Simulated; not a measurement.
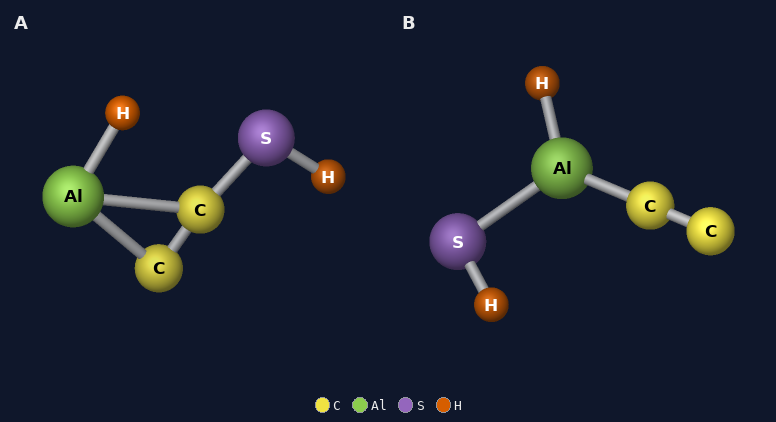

2 stationary structures of one formula. State: charge −1, singlet. Geometries: PBE0-D4/def2-TZVPD. Electronic energies: RHF-CCSD(T) (frozen core)/def2-TZVPPD, without zero-point energy. No frequency run is at hand to confirm each as a minimum.

**Which structure is the most stable?**

B is lowest (Cs); A lies 214.8 kJ/mol above it (Cs).

Give E(B) − E(A) in kJ/mol at these levels too: r2SCAN-D4/def2-TZVPPD; RHF-CCSD(T) (frozen core)/def2-TZVPPD; PBE0-D4/def2-TZVPPD; PBE-D4/def2-TZVPPD; PBE0-D4/def2-TZVPD; B3LYP-D4/def2-TZVPPD; ωB97M-V/def2-TZVPPD.

```tsv
level	E(B) − E(A) (kJ/mol)
r2SCAN-D4/def2-TZVPPD	−203.1
RHF-CCSD(T) (frozen core)/def2-TZVPPD	−214.8
PBE0-D4/def2-TZVPPD	−191.7
PBE-D4/def2-TZVPPD	−173.8
PBE0-D4/def2-TZVPD	−191.5
B3LYP-D4/def2-TZVPPD	−209.9
ωB97M-V/def2-TZVPPD	−216.9
```

Cost: 14 timed runs behind this (inputs of 6 atoms) took 1.5 to 21 s of wall time each (median 2.5 s), on 2 threads of Intel Xeon 6975P-C. The hosts were shared, so the times are rough. The program was a development build.
